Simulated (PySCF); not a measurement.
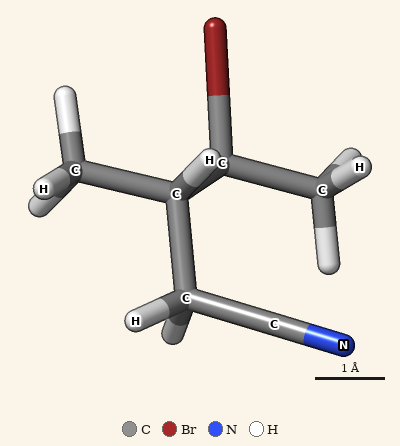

Fig. 1: The structure as given in the input (stick view, seen at a tilt).

# C$_{6}$H$_{10}$BrN: NMR shielding calculation

System: C$_{6}$H$_{10}$BrN.
Method: GIAO PBE0/pcSseg-1 NMR shielding, non-relativistic, gas phase (PySCF 2.14.0).

The geometry comes from this level: GFN2-xTB. Figures and captions count atoms from 1; the log counts them from 0 in places.

Input file:
```
{"job": {"xc": "PBE0", "basis": "pcSseg-1", "kind": "nmr", "pop": false}, "charge": 0, "multiplicity": 1}
C      1.898726     0.356739     0.508438
C      0.831716    -0.706927     0.333226
Br     1.666745    -2.236415    -0.611997
C     -0.404403    -0.258523    -0.449569
C     -1.460568    -1.361952    -0.495063
C     -1.032053     0.995780     0.194451
C     -0.339526     2.212276    -0.144707
N      0.190811     3.182428    -0.434918
H      2.785832    -0.071847     0.971729
H      2.183484     0.780982    -0.452905
H      1.541576     1.162536     1.146870
H      0.534549    -1.118393     1.302327
H     -0.100126    -0.011351    -1.473486
H     -2.309850    -1.049969    -1.098775
H     -1.055830    -2.270620    -0.933291
H     -1.815423    -1.592189     0.508618
H     -2.059734     1.102896    -0.165630
H     -1.064685     0.890868     1.283026
```

The first line tells a small driver script what to run in PySCF; the rest is the geometry in Å.

Hardware: 1 CPU thread, shared host.

Launch command:
```bash
OMP_NUM_THREADS=1 python <driver script> task.json out
```

Output:
```
coarse grid: 68256 points
cycle   1  E = -2862.5279803319  dE = -3.787e-01  |g| = 8.300e-01  |ddm| = 3.818e+00
cycle   2  E = -2862.4015627206  dE =  1.264e-01  |g| = 9.759e-01  |ddm| = 1.230e+00
cycle   3  E = -2862.5546975401  dE = -1.531e-01  |g| = 4.672e-01  |ddm| = 1.016e+00
cycle   4  E = -2862.5991714369  dE = -4.447e-02  |g| = 7.126e-02  |ddm| = 3.105e-01
cycle   5  E = -2862.6001591740  dE = -9.877e-04  |g| = 1.534e-02  |ddm| = 6.618e-02
cycle   6  E = -2862.6002163807  dE = -5.721e-05  |g| = 2.825e-03  |ddm| = 1.545e-02
cycle   7  E = -2862.6002176669  dE = -1.286e-06  |g| = 1.077e-03  |ddm| = 3.202e-03
final grid: 145040 points
cycle   8  E = -2862.6002200077  dE =  1.449e-07  |g| = 1.509e-03  |ddm| = 3.193e-03
cycle   9  E = -2862.6002192123  dE =  7.954e-07  |g| = 2.430e-03  |ddm| = 3.149e-03
cycle  10  E = -2862.6002204819  dE = -1.270e-06  |g| = 5.080e-04  |ddm| = 1.983e-03
cycle  11  E = -2862.6002205381  dE = -5.623e-08  |g| = 4.585e-05  |ddm| = 3.748e-04
cycle  12  E = -2862.6002205385  dE = -4.502e-10  |g| = 1.114e-05  |ddm| = 4.625e-05
```

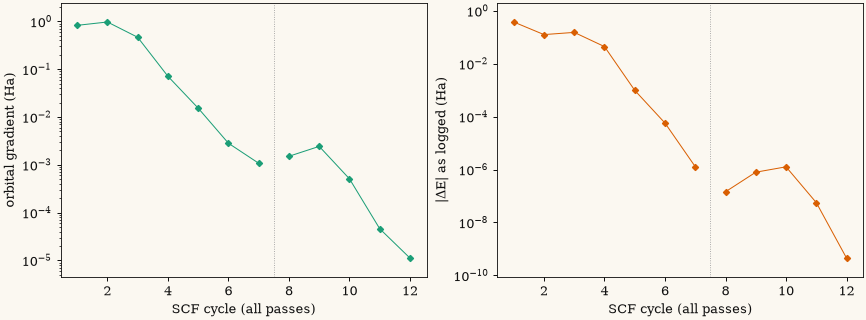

Fig. 2: Convergence of the self-consistent field: orbital gradient and size of the energy change against the SCF cycle. The dotted line marks the change from a coarse to the final integration grid. The first 7 cycles use a coarse grid, the final grid takes over at cycle 8, and the field converges after 12 cycles in all.

```
converged SCF energy = -2862.6002205385

GIAO shielding tensors (ppm)
atom      isotropic    diamagn.    paramagn.     s11        s22        s33       span
  0 C      157.393     247.435     -90.042    139.890    154.186    178.104     38.215
  1 C      116.017     245.717    -129.700     77.336    121.047    149.668     72.333
  2 Br    2059.284    3123.700   -1064.415   1511.508   1706.121   2960.223   1448.715
  3 C      141.340     246.865    -105.525    129.628    138.451    155.941     26.313
  4 C      161.630     246.182     -84.552    141.476    157.618    185.798     44.322
  5 C      163.810     250.162     -86.352    148.844    160.484    182.102     33.258
  6 C       62.085     260.097    -198.012    -56.901    -49.353    292.509    349.410
  7 N      -36.278     339.777    -376.055   -200.499   -195.480    287.144    487.643
  8 H       29.654      29.213       0.440     24.025     28.911     36.025     12.000
  9 H       29.619      30.854      -1.235     26.588     28.012     34.257      7.669
 10 H       29.724      31.083      -1.358     23.908     28.789     36.476     12.568
 11 H       28.023      31.398      -3.375     24.272     27.267     32.530      8.259
 12 H       29.687      32.424      -2.737     27.059     29.611     32.391      5.332
 13 H       30.701      29.487       1.214     25.971     28.082     38.051     12.080
 14 H       29.371      29.508      -0.137     22.382     31.843     33.886     11.504
 15 H       30.986      29.939       1.047     27.891     28.180     36.887      8.996
 16 H       29.422      28.965       0.457     23.158     29.742     35.366     12.208
 17 H       29.945      30.034      -0.089     26.561     28.757     34.517      7.957
```

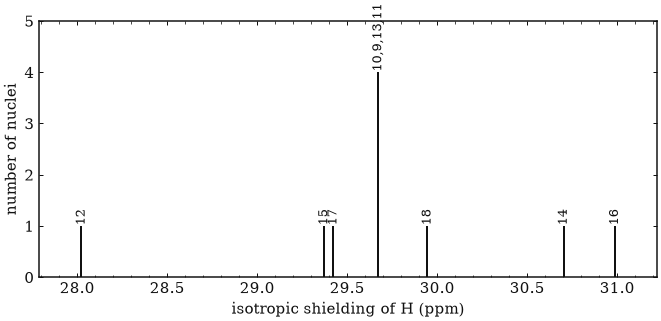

Fig. 3: Isotropic shieldings of the hydrogen nuclei in this fixed geometry, labelled by atom number; shielding grows to the right, so chemical shift grows to the left. The least shielded is H12 (28.0 ppm), the most shielded H16 (31.0 ppm).

Key numbers:

```json
{"quantity": "outcome", "value": "converged"}
{"quantity": "total energy", "value": "−2862.600221 hartree"}
{"quantity": "HOMO", "value": "−8.03 eV"}
{"quantity": "LUMO", "value": "−0.30 eV"}
{"quantity": "dipole moment", "value": "3.43 D"}
{"quantity": "isotropic shielding, C", "value": "62.1 to 163.8 ppm"}
{"quantity": "isotropic shielding, Br", "value": "2059.3 ppm"}
{"quantity": "isotropic shielding, N", "value": "−36.3 ppm"}
{"quantity": "isotropic shielding, H", "value": "28.0 to 31.0 ppm"}
{"quantity": "wall time", "value": "35 s"}
{"quantity": "peak memory", "value": "1.4 GiB"}
```

Remarks:

Spin–orbit coupling is left out, which matters for the heavy atoms.

Hardware used: one thread of Arm Neoverse V1. The machine was shared with other jobs.
